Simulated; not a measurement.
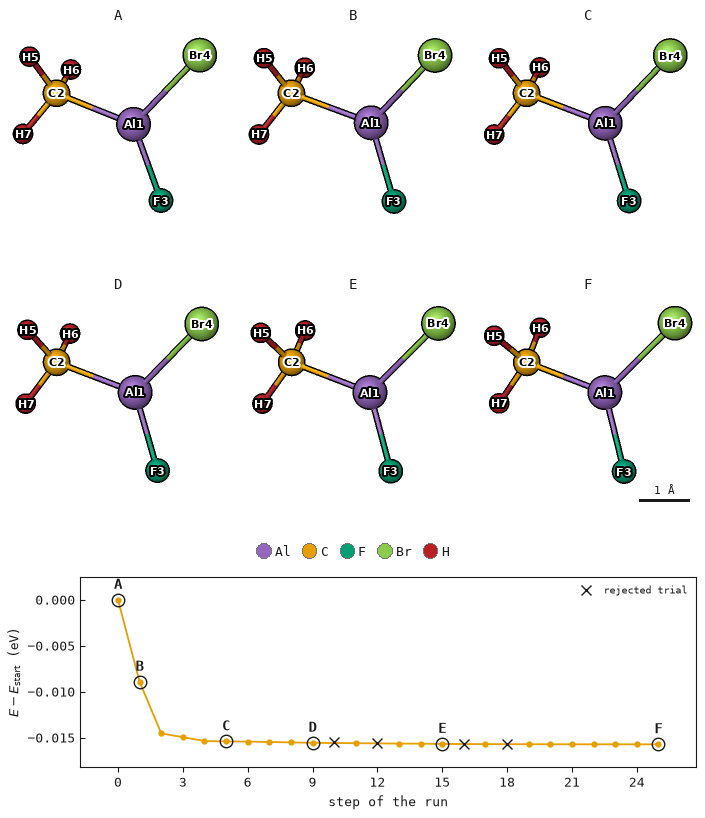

Frames of a relaxation of CH₃AlBrF, marked on the history of the run. A ball-and-stick model, seen at a tilt.

It is one of the separated products of a reaction.

All numbers below come from RKS PBE0-D4/def2-TZVP.

The input:
```yaml
crystal:
  periodic: [false, false, false]
  atoms:
    - {symbol: Al, position_ang: [-0.541678, 0.573457, 0.303049]}
    - {symbol: C, position_ang: [0.327970, -1.119944, 0.612736]}
    - {symbol: F, position_ang: [-2.064088, 0.649258, -0.326947]}
    - {symbol: Br, position_ang: [0.311720, 2.513340, 1.076777]}
    - {symbol: H, position_ang: [1.410194, -1.036906, 0.486057]}
    - {symbol: H, position_ang: [0.147881, -1.459497, 1.637072]}
    - {symbol: H, position_ang: [-0.046074, -1.892039, -0.063676]}
basis:
  gaussian: {orbitals: def2-TZVP}
hamiltonian: {xc: pbe0, dispersion: d4}
relax: {f_tol: 0.005, max_steps: 200}
```

Run as
```bash
dft run in.yaml --threads 4 --pin off --events-out ev --progress --plain --max-ram 9574MiB
```

**What happens along the run?**

Over 21 accepted moves (25 points after the start) the energy falls by 0.016 eV. Largest force component: 0.34 eV/Å at the start, 0.0014 eV/Å at the end. The line search rejected the trial steps at points 10, 12, 16, 18 of the run, counted from 0. The forces were under the threshold at step 6 (counted from 0), but the run went on from there. F3 moves most after the best rigid fit: 0.27 Å. By element the largest moves are F 0.27 Å, H 0.25 Å, Br 0.20 Å, Al 0.05 Å, C 0.02 Å. Near-neighbour distances that change, for instance: Al1–Br4 2.256 → 2.247 Å, Al1–F3 1.649 → 1.645 Å. Among other motions, groups turn about Al1–C2 by about 25°. From step 0 to 1: Al1 moves most (0.10 Å), energy −0.009 eV. From step 1 to 5: Al1 moves most (0.03 Å), energy −0.006 eV. From step 5 to 9: H atoms move most (0.07 Å), energy 0.000 eV. From step 9 to 15: H atoms move most (0.08 Å), energy 0.000 eV. From step 15 to 25: H atoms move most (0.07 Å), energy 0.000 eV.

The PBE0-D4/def2-TZVP relaxation behind this (7 atoms in its input) took 61 s (wall time) on 4 threads of Arm Neoverse V2. The host was shared, so the time is rough. The program was a development build.
